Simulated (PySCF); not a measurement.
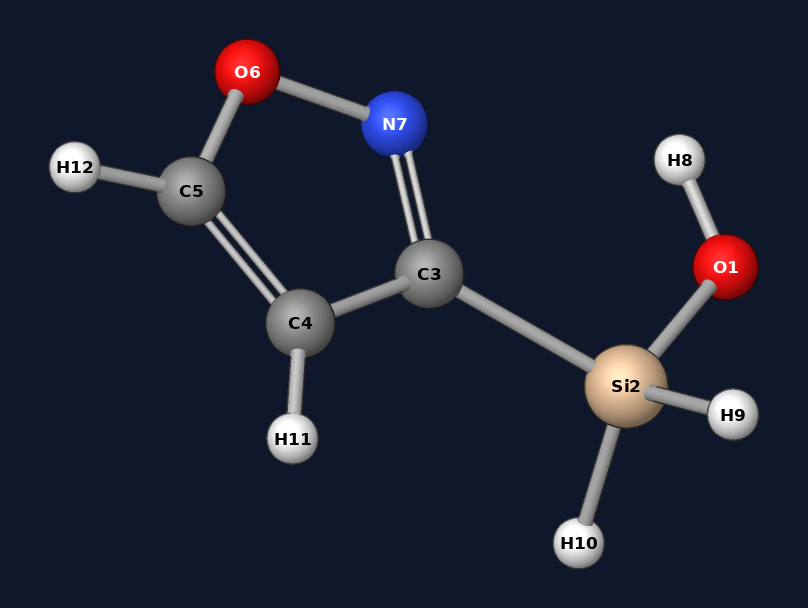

The questions are on Mulliken charges. The computed structure is the end point of a GFN2-xTB optimisation. No frequency run is at hand to confirm it as a minimum. Method: PBE0/pcSseg-1, gas phase (PySCF 2.14.0).

List the Mulliken charges.

| atom | value (e) |
| --- | --- |
| O1 | −0.55 |
| Si2 | 0.92 |
| C3 | −0.13 |
| C4 | −0.27 |
| C5 | 0.24 |
| O6 | −0.27 |
| N7 | −0.16 |
| H8 | 0.26 |
| H9 | −0.13 |
| H10 | −0.13 |
| H11 | 0.10 |
| H12 | 0.13 |

Mulliken values depend strongly on the basis set and can even reverse the polarity of a bond. The geometry is semi-empirical. Around Si such bond lengths and angles can be off by a tenth of an ångström or more and by several degrees, and values that hang on the shape move with them.

Run time: the PBE0/pcSseg-1 NMR shielding run behind this (12 atoms in its input) needed 30 s of wall time on one thread of Arm Neoverse N1, with a peak memory of 0.71 GiB. The host was shared with other jobs, which can slow a run.
